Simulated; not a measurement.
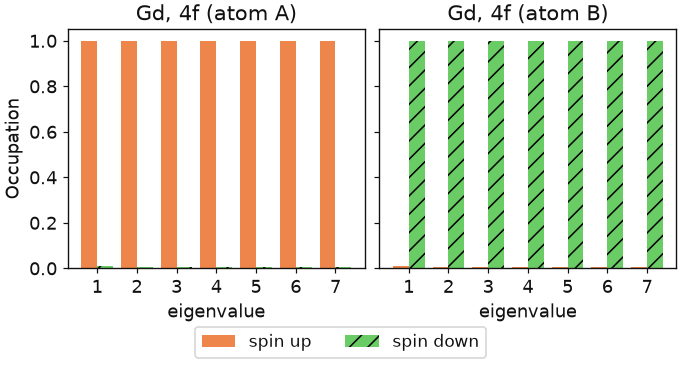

Eigenvalues of the local occupation matrix of the f shell, one panel for each unlike atom (Löwdin-orthogonalised atomic projectors).

Input of the run:

```
crystal:
  lattice:
    - [-1.994462112, 1.994462112, 6.3554251476]
    - [1.994462112, -1.994462112, 6.3554251476]
    - [1.994462112, 1.994462112, -6.3554251476]
  atoms:
    - { symbol: Gd, position: [0.3387204428, 0.3387204428, 0.0], spin: 7.0 }
    - { symbol: Gd, position: [0.6612795572, 0.6612795572, 0.0], spin: -7.0 }
    - { symbol: O, position: [0.75, 0.25, 0.5] }
    - { symbol: O, position: [0.25, 0.75, 0.5] }
    - { symbol: Te, position: [0.0, 0.0, 0.0] }
basis:
  ecutwfc: 420
  ecutrho_ratio: 4
kpoints:
  mp_grid: { grid: [5, 5, 5] }
hamiltonian:
  xc: pbe
  hubbard: { sites: [{ species: Gd, l: f, u_eff: 6.0 }] }
scf:
  occupations: { method: gaussian, width: 0.05 }
output:
  forces: true
  stress: true
  eigenvalues: true
  populations: true
  hubbard: { sites: [{ species: Gd, l: f }] }
  write_density: true
  write_potential: true
  elf: true
  volumetric_format: npy
magnetization:
  spin_polarized: true
```

Launched with:
```bash
dft run input.yaml --threads 4 --pin off --max-ram 8192MiB --backend cpu --events-out ev --progress --plain --runs-dir out
```

### How many states of the shell are filled, counting eigenvalues over 0.6?

Counting eigenvalues over 0.6 as filled, Gd (atom A) has 7 filled f states (f⁷), 7 up and 0 down; the eigenvalues sum to 7.0; Gd (atom B) has 7 filled f states (f⁷), 0 up and 7 down; the eigenvalues sum to 7.0.

The k mesh is coarse for this system. Spin-orbit coupling is left out, which matters for Gd. Open shells can settle in several states, and this one need not be the lowest.

The PBE+U single point behind this (5 atoms in its input) took 12 s of wall time on 4 threads of Arm Neoverse V1, with a peak memory of 0.58 GiB. The host was shared, and the program was a development build.
